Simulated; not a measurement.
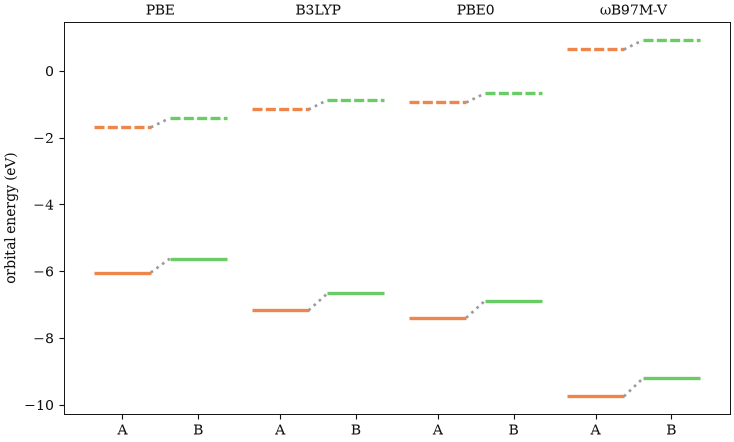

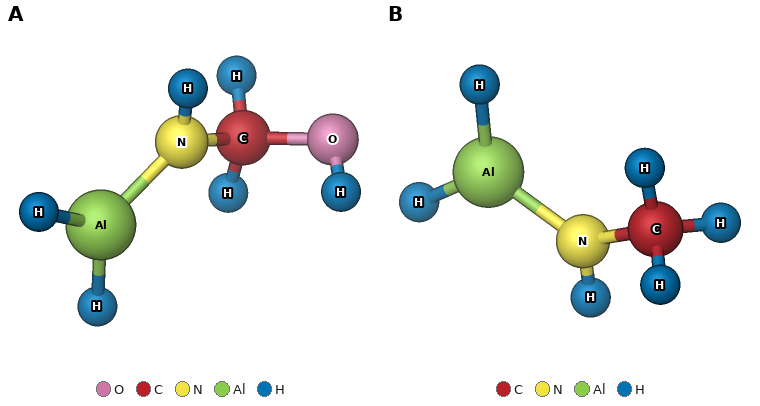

One change: A, CH₆AlNO (SMILES OC[NH][AlH2]), becomes B, CH₆AlN (SMILES C[NH][AlH2]). OH on C is replaced by H. HOMO (solid) and LUMO (dashed) computed in def2-TZVPP at PBE0-D4/def2-TZVP geometries, both minima by their frequencies, gas phase. Empty levels above zero depend strongly on the basis.

**What does the change do to HOMO and LUMO?**

PBE: the HOMO rises by 0.42 eV, the LUMO rises by 0.28 eV, and the separation goes from 4.35 to 4.21 eV. B3LYP: the HOMO rises by 0.51 eV, the LUMO rises by 0.28 eV, and the separation goes from 6.02 to 5.79 eV. PBE0: the HOMO rises by 0.52 eV, the LUMO rises by 0.28 eV, and the separation goes from 6.45 to 6.21 eV. ωB97M-V: the HOMO rises by 0.54 eV, the LUMO rises by 0.28 eV, and the separation goes from 10.39 to 10.13 eV.

**Do the functionals agree on the effect?**

They agree on the direction for both levels; the HOMO shift lies between 0.42 and 0.54 eV and the LUMO shift between 0.28 and 0.28 eV, while the separations themselves differ by up to 6.0 eV between functionals.

Known limits of this run: one conformer of each flexible molecule.
